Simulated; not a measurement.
**Single-point calculation, with input and output: C$_{24}$H$_{2}$O$_{2}$**

System: C$_{24}$H$_{2}$O$_{2}$ (slab, 28 atoms in the cell).
Method: DFT, HSE06, PAW, plane waves (unnamed code).

The structure is a generated slab.

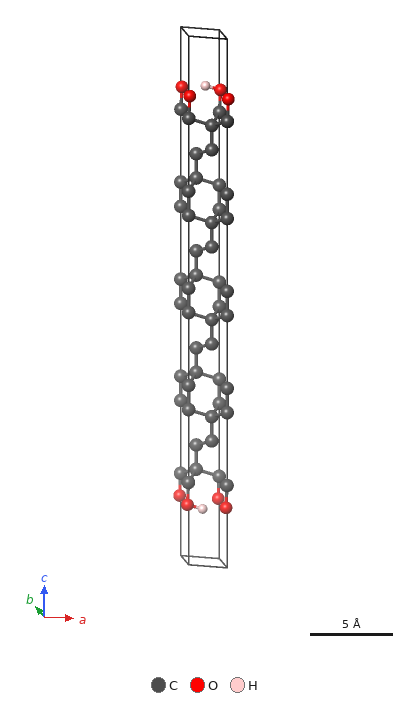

Fig. 1: The input geometry (ball-and-stick view of the cell of the calculation, with the vacuum cut short, seen slightly off an axis).

**Results in brief**

| quantity | value |
| --- | --- |
| outcome | converged |
| electrons treated | 110 |
| free energy | −7184.8531 eV |
| Fermi energy | 9.922 eV |
| largest force (length of the vector) | 0.893 eV/Å |
| hardware | 1 × NVIDIA GB300 Max-Q, 8 threads of Arm Neoverse-V2, 125 GiB of memory available, shared host |
| wall time | 18 s (CPU time 39 s) |
| peak memory | 3.2 GiB |

**Remarks**

The k-point mesh may be coarse for a cell of this size, so the results may not be converged.

**Input file**
```yaml
crystal:
  lattice:
    - [1.776901, -1.776901, 0.000000]
    - [0.000000, 1.776901, -1.776901]
    - [22.275690, 22.275690, 22.275690]
  atoms:
    - { symbol: C, position: [0.003991, 0.003390, 0.799125] }
    - { symbol: C, position: [0.999027, 0.001629, 0.320525] }
    - { symbol: C, position: [0.999044, 0.001439, 0.480031] }
    - { symbol: C, position: [0.999021, 0.001188, 0.639539] }
    - { symbol: C, position: [0.994087, 0.999395, 0.200819] }
    - { symbol: C, position: [0.999039, 0.001578, 0.360405] }
    - { symbol: C, position: [0.999044, 0.001383, 0.519913] }
    - { symbol: C, position: [0.999026, 0.001138, 0.679419] }
    - { symbol: C, position: [0.329516, 0.667073, 0.214146] }
    - { symbol: C, position: [0.332373, 0.668228, 0.373693] }
    - { symbol: C, position: [0.332377, 0.668030, 0.533201] }
    - { symbol: C, position: [0.332374, 0.667795, 0.692708] }
    - { symbol: C, position: [0.332108, 0.668279, 0.254058] }
    - { symbol: C, position: [0.332373, 0.668181, 0.413574] }
    - { symbol: C, position: [0.332370, 0.667963, 0.573083] }
    - { symbol: C, position: [0.332498, 0.667793, 0.732585] }
    - { symbol: C, position: [0.665562, 0.334983, 0.267359] }
    - { symbol: C, position: [0.665707, 0.334832, 0.426862] }
    - { symbol: C, position: [0.665701, 0.334608, 0.586370] }
    - { symbol: C, position: [0.665954, 0.334498, 0.745887] }
    - { symbol: C, position: [0.665679, 0.334974, 0.307237] }
    - { symbol: C, position: [0.665710, 0.334789, 0.466744] }
    - { symbol: C, position: [0.665689, 0.334540, 0.626251] }
    - { symbol: C, position: [0.668559, 0.335711, 0.785798] }
    - { symbol: O, position: [0.032395, 0.017422, 0.835672] }
    - { symbol: O, position: [0.965688, 0.985369, 0.164273] }
    - { symbol: H, position: [0.596787, 0.798467, 0.843630] }
    - { symbol: H, position: [0.401295, 0.204335, 0.156314] }
kpoints:
  mp_grid: { grid: [4, 4, 1] }
hamiltonian:
  xc: hse06
scf:
  occupations: { method: fermi_dirac, width: 0.01 }
output:
  forces: true
  eigenvalues: true
  populations: true
  eigenstates: { kpoints: [[0, 0, 0]], e_range: [-4.0, 4.0], localisation: true }
```

Launch command:
```bash
dft run in.yaml --threads 8 --pin off --max-ram 118750MiB --runs-dir r --events-out ev --progress --plain --backend cuda --devices 0,
```

**The program's output**
```
Pseudopotentials: kind: paw
Functional definition: HSE06
  parameter a = 0.25
  parameter omega = 0.11/bohr
  exchange = pbe_x - a*pbe_x_sr(omega) + a*exact_x_sr(omega)
  correlation = pbe_c
concurrent solve slots: 5 of 8 are kept, ahead of what memory takes: no pass of the eigensolver takes more rounds on 5
Crystal: 28 atoms, lattice volume = 210.998 Å³
Basis set: ecut = 420 eV, 4131 PW (Γ), exchange–correlation on 36×36×540 points (8 copies of the dense FFT grid, shifted against one another)
Bands: 83, of which v1, the nominal top of the filled ones, is band 55 counted from 1 (54 counted from 0)
Symmetry: 1 space group operations
Space group: P1 (ITA 1), of the structure as read, at distance tolerance 6.0e-5 Å
k-points: 10 of 16 (time reversal used)
Non-local potential: C, projectors of the file, l = 0: 2, l = 1: 2, l = 2: 1
Non-local potential: O, projectors of the file, l = 0: 2, l = 1: 2, l = 2: 1
Non-local potential: H, projectors of the file, l = 0: 2, l = 1: 1
PAW form: soft (Blöchl's): semilocal exchange-correlation on the pseudo side does not see the compensation charge
PAW frozen core: C, regenerated for the run's functional, and the local potential with it (the file was generated under x = pbe(κ = 0.804, μ = 0.2195149727645171), c = pbe(β = 0.06672455060314922))
PAW frozen core: O, regenerated for the run's functional, and the local potential with it (the file was generated under x = pbe(κ = 0.804, μ = 0.2195149727645171), c = pbe(β = 0.06672455060314922))
PAW one-centre angular grid: C, 110 points (default); XC on 64 Gauss nodes
PAW one-centre angular grid: O, 110 points (default); XC on 96 Gauss nodes
PAW one-centre angular grid: H, 110 points (default); XC on 64 Gauss nodes
Initial density: superposition of atomic densities (neutral atoms: chi_scale 0, normalization atom), corrected by the library's trained network
Initial wavefunctions: pseudopotential atomic-orbital guess
Functional: x = pbe(κ = 0.804, μ = 0.2195149727645171), c = pbe(β = 0.06672455060314922), warm-up for x = pbe(κ = 0.804, μ = 0.2195149727645171) + 0.25 (exact − pbe) at short range (hse, ω = 0.20786987370883472 Å⁻¹), c = pbe(β = 0.06672455060314922); HSE06 as pw.x's `hse` composes it (authors' and Libxc's form: `xc: wpbeh`)
SCF iter   1: F=—  HF=-7183.368935 eV  |F-HF|=—  |Δ(HF+E_count)|=         —  Δρ=5.92e-3  dr2=2.65e-1  ethr=1.77e-3  ⟨swp⟩=12.3  Hψ=4613  notcnv=0
preconditioner: auto → none  [insulator: Δε(μ)=3.268 eV  Ē_g=17.329 eV  σ=0.010 eV  W_gap=1.00  n_scr=30 (ndim 8)  ℏωp=26.8 eV  f_vac=0.264  D(μ)=0.00/eV (n_scr^D=0)]
SCF iter   2: F=—  HF=-7183.435209 eV  |F-HF|=—  |Δ(HF+E_count)|=   6.63e-2  Δρ=8.21e-3  dr2=6.70e-1  ethr=2.41e-4  ⟨swp⟩=9.8  Hψ=2891  notcnv=0  defer=14  recentre
iter 3 solved again at ethr=1.30e-5 eV; its pass at ethr=2.41e-4 eV (dr2=1.43e-2 eV) is discarded
SCF iter   3: F=—  HF=-7183.319835 eV  |F-HF|=—  |Δ(HF+E_count)|=   1.15e-1  Δρ=2.19e-3  dr2=1.43e-2  ethr=1.30e-5  ⟨swp⟩=4.1  Hψ=4288  notcnv=0
SCF iter   4: F=—  HF=-7183.318033 eV  |F-HF|=—  |Δ(HF+E_count)|=   1.80e-3  Δρ=1.03e-3  dr2=6.23e-3  ethr=1.30e-5  ⟨swp⟩=8.3  Hψ=2479  notcnv=0  defer=10
SCF iter   5: F=-7183.317169 eV  HF=-7183.317308 eV  |F-HF|=1.39e-4  |Δ(HF+E_count)|=   7.25e-4  Δρ=3.61e-4  dr2=3.43e-4  ethr=5.67e-6  ⟨swp⟩=8.2  Hψ=2462  notcnv=0  defer=4
SCF 1 stopped early in 5 iterations: F = -7183.317169 eV  dr2 = 3.43e-4
  greatest PAW one-centre occupation: 0.867 electrons in one spin orbital (limit 2), on the O atom at site 24 (counted from 0), in its partial waves of l = 0
concurrent solve slots: 5 of 8 are kept, ahead of what memory takes: no pass of the eigensolver takes more rounds on 5
Initial density: handed on by an earlier stage of this run
Initial wavefunctions: those handed on with the density
Functional: x = pbe(κ = 0.804, μ = 0.2195149727645171) + 0.25 (exact − pbe) at short range (hse, ω = 0.20786987370883472 Å⁻¹), c = pbe(β = 0.06672455060314922); HSE06 as pw.x's `hse` composes it (authors' and Libxc's form: `xc: wpbeh`)
Exchange kernel: α = 0.2500, screened, ω = 0.2079 Å⁻¹, Wigner–Seitz truncation, v(0) = 929.8001 eV·Å³, q-mesh 4×4×1, nearest image of the exchange supercell L = 10.05 Å, pair-density grid 15×15×192, without the augmentation charges, whose exchange is taken in its separable form by FFT convolution over the k-point mesh (sized by the pseudopotential files, 15×15×270 at the most), smooth part of the
Frozen-core exchange: fock
SCF iter   1: F=—  HF=-7184.856684 eV  |F-HF|=—  |Δ(HF+E_count)|=         —  Δρ=8.81e-3  dr2=7.96e-2  ethr=3.12e-6  ⟨swp⟩=15.2  Hψ=4706  notcnv=0
preconditioner: auto → none  [insulator: Δε(μ)=4.513 eV  Ē_g=19.649 eV  σ=0.010 eV  W_gap=1.00  n_scr=30 (ndim 8)  ℏωp=26.8 eV  f_vac=0.264  D(μ)=0.00/eV (n_scr^D=0)]
SCF iter   2: F=—  HF=-7184.827857 eV  |F-HF|=—  |Δ(HF+E_count)|=   2.88e-2  Δρ=3.83e-3  dr2=1.32e-2  ethr=3.12e-6  ⟨swp⟩=7.6  Hψ=3054  notcnv=0  defer=7
SCF iter   3: F=—  HF=-7184.856135 eV  |F-HF|=—  |Δ(HF+E_count)|=   2.83e-2  Δρ=1.59e-3  dr2=1.37e-2  ethr=3.12e-6  ⟨swp⟩=6.7  Hψ=3091  notcnv=0
SCF iter   4: F=—  HF=-7184.857063 eV  |F-HF|=—  |Δ(HF+E_count)|=   9.28e-4  Δρ=1.13e-3  dr2=1.99e-2  ethr=3.12e-6  ⟨swp⟩=7.3  Hψ=3157  notcnv=0  defer=2
SCF iter   5: F=—  HF=-7184.853341 eV  |F-HF|=—  |Δ(HF+E_count)|=   3.72e-3  Δρ=5.42e-4  dr2=2.81e-3  ethr=3.12e-6  ⟨swp⟩=6.6  Hψ=2488  notcnv=0  defer=2
SCF iter   6: F=—  HF=-7184.852709 eV  |F-HF|=—  |Δ(HF+E_count)|=   6.32e-4  Δρ=1.43e-4  dr2=2.06e-4  ethr=2.52e-6  ⟨swp⟩=5.9  Hψ=2189  notcnv=0  defer=4
SCF iter   7: F=—  HF=-7184.852679 eV  |F-HF|=—  |Δ(HF+E_count)|=   2.99e-5  Δρ=4.20e-5  dr2=4.09e-5  ethr=1.50e-7  ⟨swp⟩=6.6  Hψ=1976  notcnv=0  defer=2
SCF iter   8: F=—  HF=-7184.853038 eV  |F-HF|=—  |Δ(HF+E_count)|=   3.59e-4  Δρ=1.12e-4  dr2=3.33e-5  ethr=8.27e-9  ⟨swp⟩=6.2  Hψ=2889  notcnv=0
SCF iter   9: F=-7184.853028 eV  HF=-7184.853028 eV  |F-HF|=3.45e-7  |Δ(HF+E_count)|=   9.95e-6  Δρ=1.43e-5  dr2=8.50e-7  ethr=8.27e-9  ⟨swp⟩=3.5  Hψ=1826  notcnv=0
SCF 2 stopped early in 9 iterations: F = -7184.853028 eV  dr2 = 8.50e-7
  Residual-converged pass: ⟨swp⟩=4.0  Hψ=2090  notcnv=0  max |occ|·‖R‖ = 5.9e-6 eV (tolerance 6.7e-6 eV)  dr2=8.37e-7  dr2_onsite=8.93e-9  max |Δocc| = 0.0e0
  greatest PAW one-centre occupation: 0.871 electrons in one spin orbital (limit 2), on the O atom at site 24 (counted from 0), in its partial waves of l = 0
hybrid outer 1: dexx = +3.169e-2 eV, tail = 8.41e-5 eV
SCF iter   1: F=—  HF=-7184.853081 eV  |F-HF|=—  |Δ(HF+E_count)|=         —  Δρ=4.50e-5  dr2=2.51e-6  ethr=3.82e-7  ⟨swp⟩=9.1  Hψ=2418  notcnv=0
preconditioner: auto → none  [insulator: Δε(μ)=4.773 eV  Ē_g=19.681 eV  σ=0.010 eV  W_gap=1.00  n_scr=30 (ndim 8)  ℏωp=26.8 eV  f_vac=0.265  D(μ)=0.00/eV (n_scr^D=0)]
SCF iter   2: F=—  HF=-7184.853081 eV  |F-HF|=—  |Δ(HF+E_count)|=   2.90e-7  Δρ=1.45e-5  dr2=1.56e-7  ethr=1.73e-9  ⟨swp⟩=5.9  Hψ=1998  notcnv=0  defer=5
SCF iter   3: F=—  HF=-7184.853082 eV  |F-HF|=—  |Δ(HF+E_count)|=   6.97e-7  Δρ=6.37e-6  dr2=1.46e-7  ethr=7.89e-11  ⟨swp⟩=7.7  Hψ=2723  notcnv=0  defer=13
SCF iter   4: F=—  HF=-7184.853082 eV  |F-HF|=—  |Δ(HF+E_count)|=   8.87e-9  Δρ=3.00e-6  dr2=1.08e-7  ethr=7.89e-11  ⟨swp⟩=4.5  Hψ=1751  notcnv=0  defer=2
SCF iter   5: F=—  HF=-7184.853082 eV  |F-HF|=—  |Δ(HF+E_count)|=   1.89e-8  Δρ=1.30e-6  dr2=1.93e-8  ethr=7.89e-11  ⟨swp⟩=3.5  Hψ=1520  notcnv=0
SCF iter   6: F=-7184.853082 eV  HF=-7184.853082 eV  |F-HF|=1.26e-10  |Δ(HF+E_count)|=   3.41e-9  Δρ=4.65e-7  dr2=9.09e-10  ethr=1.54e-11  ⟨swp⟩=4.1  Hψ=1634  notcnv=0  defer=5
SCF 3 converged in 6 iterations: F = -7184.853082 eV  dr2 = 9.09e-10
  Residual-converged pass: ⟨swp⟩=3.0  Hψ=1640  notcnv=0  max |occ|·‖R‖ = 1.3e-6 eV (tolerance 1.7e-6 eV)  dr2=8.85e-10  dr2_onsite=1.67e-11  max |Δocc| = 0.0e0
```

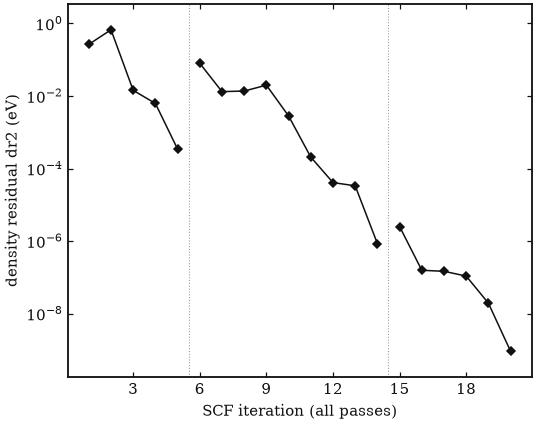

Fig. 2: Convergence of the self-consistent field: density residual dr2 against the SCF iteration. The run starts with a semilocal functional; after that each stretch between dotted lines is one SCF of the hybrid functional between two exact rebuilds of the exchange operator by the outer loop. Early passes are stopped at a loose threshold. The passes take 5, 9 and 6 iterations.

```
hybrid outer 2: dexx = +1.098e-6 eV, tail = 2.78e-8 eV, Δε = 1.40e-3 eV (about 2.59e-5 eV left of the loop's levels), ΔF = 7.65e-3 eV/Å (tail 6.92e-4)
NSCF: frozen V_eff on 1 k-points
hybrid SCF converged: 2 outer / 15 inner (+5 warm-up), last move |dexx| = 1.10e-6 eV, tail = 2.78e-8 eV
Stability not checked: this state was not tested for a lower state beside it, because the functional holds exact exchange (a hybrid, or Hartree-Fock), whose exchange loop this test does not read (fock_operator; see scf.lower_state_search)
Free energy (F): -7184.853082 eV
Harris-Foulkes:  -7184.853082 eV  (|F-HF|=1.26e-10)
Internal energy: -7184.853082 eV  (E = F + TS)
E sigma→0 (E₀):  -7184.853082 eV
Fermi energy:    9.922496 eV
--- Per-component energies (eV) ---
  E_band       = -307.180735
  E_kinetic    = 2605.541890
  E_local      = -98465.275743  (includes V_loc(G=0)·N_el)
  E_nonlocal   = 726.067917
  E_hartree    = 48446.960105
  E_xc         = -1081.396703
  E_vxc        = -1333.985513  (∫ρ·V_xc dr)
  E_exx        = -263.358819  (= α·E_x^exact, valence–valence)
  E_paw        = -2692.392540  (= ΣΔE_a)
  E_vpaw       = -206.737050  (= ΣTr[D̂ρ^β])
  E_aug_tail   = 0.002967  (compensation charges beyond the density's cutoff)
  E_ewald      = 43539.464401
  E_core_change = -0.466558  (= ΣΔE_core)
  E_smearing   = -0.000000  (= −TS)
  E_closure    = -0.000000  (closes the sum)
  Σ components = -7184.853082   (vs F -7184.853082, Δ=-1.82e-12)
--- Forces (eV/Å), atoms counted from 1 ---
  atom   1  C      0.01679556     0.02408600     0.02373284
  atom   2  C     -0.03177891    -0.03178979    -0.03212486
  atom   3  C     -0.03011217    -0.02999063    -0.03008633
  atom   4  C     -0.03059081    -0.03088217    -0.03117851
  atom   5  C     -0.01616100    -0.02336579    -0.02315184
  atom   6  C      0.03076328     0.03113571     0.03118441
  atom   7  C      0.03086276     0.03067783     0.03112223
  atom   8  C      0.03250305     0.03242792     0.03258647
  atom   9  C     -0.08938523    -0.06972455    -0.06953877
  atom  10  C     -0.03184577    -0.03169880    -0.03210758
  atom  11  C     -0.03095331    -0.03071859    -0.03089629
  atom  12  C     -0.03081543    -0.03357361    -0.03336935
  atom  13  C      0.02728593     0.03750220     0.03760702
  atom  14  C      0.03083748     0.03080710     0.03106514
  atom  15  C      0.02996700     0.02987149     0.03018489
  atom  16  C      0.03266327     0.03269805     0.03323267
  atom  17  C     -0.03174441    -0.03187660    -0.03229265
  atom  18  C     -0.03084514    -0.03069473    -0.03101438
  atom  19  C     -0.03013345    -0.03003498    -0.03040355
  atom  20  C     -0.02824341    -0.03856697    -0.03869761
  atom  21  C      0.02989341     0.03240604     0.03234187
  atom  22  C      0.03002983     0.02981060     0.03027693
  atom  23  C      0.03205313     0.03198276     0.03201106
  atom  24  C      0.08984684     0.07017221     0.07009780
  atom  25  O     -0.79112039     0.29177476     0.29428634
  atom  26  O      0.79025523    -0.29276791    -0.29527323
  atom  27  H      0.59495910    -0.46094650    -0.46600547
  atom  28  H     -0.59501718     0.46128153     0.46639237
  max |Σ_I F_I| component: 3.08e-5 eV/Å
--- Band table (eV; the first three rows and the last of 10) ---
  k-point 0: bands = ["-17.9788", "-17.9785", "-16.4592", "-16.2845", "-16.0014", "-15.6158", "-15.1336", "-14.5605", "-13.9034", "-13.1713", "-12.3799", "-11.5623", "-10.8076", "-10.3372", "-7.1705", "-6.2684", "-5.1916", "-4.0656", "-2.9376", "-1.7983", "-0.6050", "0.6678", "1.9871", "2.9382", "3.0860", "3.5523", "4.0151", "4.0276", "4.0837", "4.1289", "4.1992", "4.2808", "4.3869", "4.4936", "4.6304", "4.7647", "4.8024", "4.9420", "5.0895", "5.2945", "5.4603", "5.6740", "5.8640", "5.9752", "6.0685", "6.2795", "6.4450", "6.6750", "6.7686", "6.8480", "6.9976", "7.0007", "7.1147", "7.5330", "7.5373", "12.3027", "12.4684", "13.4899", "13.9705", "14.2907", "14.2936", "14.4903", "14.5840", "14.5888", "14.6180", "15.0020", "15.0130", "15.3554", "15.4896", "15.4984", "15.6633", "15.9687", "15.9811", "16.1667", "16.3960", "16.4098", "16.4218", "16.7486", "16.7508", "16.8592", "16.9907", "16.9932", "17.0991"]
  k-point 1: bands = ["-16.9373", "-16.9369", "-14.7968", "-14.6306", "-14.3599", "-13.9892", "-13.5237", "-12.9696", "-12.3345", "-11.6284", "-10.8680", "-10.0868", "-9.3664", "-8.8893", "-5.8038", "-5.0061", "-4.0678", "-3.1451", "-2.3893", "-1.9511", "-1.6139", "-1.4768", "-1.2721", "-1.1200", "-0.7973", "-0.6385", "-0.2412", "0.0788", "0.3270", "0.7921", "1.0961", "1.3624", "1.6825", "1.7379", "1.8204", "1.8985", "2.0493", "2.1126", "2.2808", "2.3975", "2.6170", "2.8699", "3.0831", "3.2707", "3.6179", "3.7371", "4.1146", "4.2618", "4.5827", "4.8534", "5.0096", "5.2577", "5.3815", "5.8163", "5.8225", "12.9539", "13.2342", "13.5946", "13.9427", "14.1654", "14.4417", "14.5734", "14.8752", "15.2678", "15.5139", "15.8177", "16.1931", "16.5405", "16.5589", "16.8959", "16.8970", "17.0658", "17.1259", "17.2633", "17.3863", "17.4403", "17.9354", "18.0818", "18.1131", "18.1948", "18.5445", "18.8117", "18.9681"]
  k-point 2: bands = ["-15.5827", "-15.5824", "-10.2680", "-10.2641", "-10.2381", "-10.1915", "-10.0696", "-9.8739", "-9.6001", "-9.2474", "-8.8175", "-8.3153", "-7.7532", "-7.5063", "-7.2653", "-7.1521", "-6.8635", "-6.5658", "-6.2919", "-5.9787", "-5.6169", "-5.3684", "-4.9390", "-4.7762", "-4.3726", "-4.3098", "-2.1695", "-2.1521", "-1.0270", "-0.9684", "-0.4802", "-0.4487", "0.0201", "0.1817", "0.2620", "0.3309", "0.5285", "0.6816", "0.9360", "0.9694", "1.1564", "1.1707", "1.5388", "1.7270", "2.1350", "2.2439", "2.7440", "2.8456", "3.2243", "3.4731", "3.6459", "3.9077", "3.9487", "4.9004", "4.9012", "13.1119", "13.1199", "13.3099", "13.3924", "13.5713", "13.8936", "14.0115", "14.2945", "14.7556", "14.9126", "15.2754", "15.7744", "16.0757", "16.3282", "16.8130", "17.0979", "17.2830", "17.4009", "17.7715", "17.8092", "17.8398", "18.2487", "18.5414", "18.7061", "18.7209", "19.2520", "19.4409", "19.8288"]
  k-point 9: bands = ["-15.5865", "-15.5861", "-10.2688", "-10.2648", "-10.2390", "-10.1920", "-10.0698", "-9.8737", "-9.5997", "-9.2467", "-8.8166", "-8.3142", "-7.7521", "-7.5062", "-7.2650", "-7.1517", "-6.8627", "-6.5657", "-6.2901", "-5.9790", "-5.6148", "-5.3688", "-4.9370", "-4.7765", "-4.3714", "-4.3098", "-2.1569", "-2.1396", "-1.0272", "-0.9691", "-0.4803", "-0.4499", "0.0185", "0.1811", "0.2617", "0.3304", "0.5280", "0.6811", "0.9375", "0.9699", "1.1595", "1.1745", "1.5417", "1.7261", "2.1380", "2.2430", "2.7433", "2.8479", "3.2236", "3.4748", "3.6454", "3.9089", "3.9487", "4.8936", "4.8944", "13.1113", "13.1185", "13.3089", "13.3898", "13.5699", "13.8922", "14.0082", "14.2928", "14.7537", "14.9091", "15.2734", "15.7723", "16.0726", "16.3265", "16.8119", "17.0976", "17.2812", "17.4005", "17.7735", "17.8107", "17.8397", "18.2483", "18.5420", "18.7043", "18.7194", "19.2488", "19.4411", "19.8281"]
--- Löwdin populations: 28 sites ---
  site symbol       q [e]
     0      C      3.7733
     1      C      3.9858
     2      C      3.9858
     3      C      3.9857
     4      C      3.7733
     5      C      3.9857
     6      C      3.9858
     7      C      3.9858
     8      C      4.0156
     9      C      3.9858
    10      C      3.9858
    11      C      3.9854
    12      C      3.9858
    13      C      3.9857
    14      C      3.9858
    15      C      3.9853
    16      C      3.9853
    17      C      3.9858
    18      C      3.9857
    19      C      3.9858
    20      C      3.9854
    21      C      3.9858
    22      C      3.9858
    23      C      4.0156
    24      O      6.5041
    25      O      6.5041
    26      H      0.6033
    27      H      0.6033
  spilling = 0.004484 (of n_electrons = 110.000000)
```

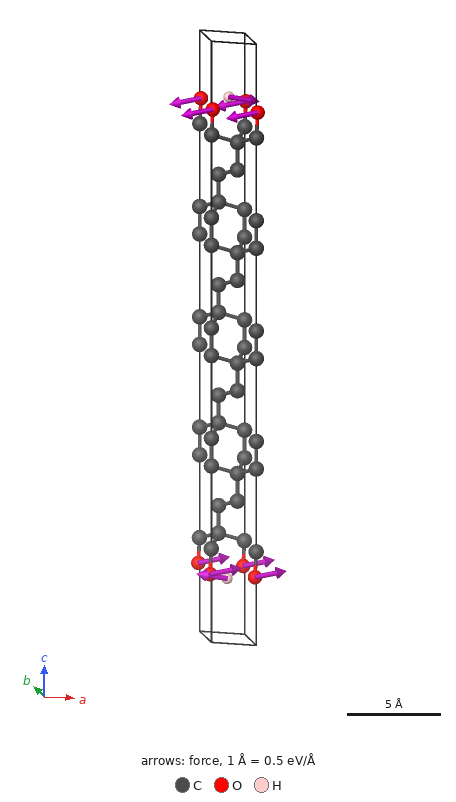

Fig. 3: Forces on the atoms as pink arrows (ball-and-stick view of the cell of the calculation, with the vacuum cut short, seen slightly off an axis); the smallest are left out. The largest act on O25, O26 (0.89 eV/Å); H27, H28 (0.89 eV/Å). Atoms are counted from 1 in the order of the input and aren't labelled in the picture. 
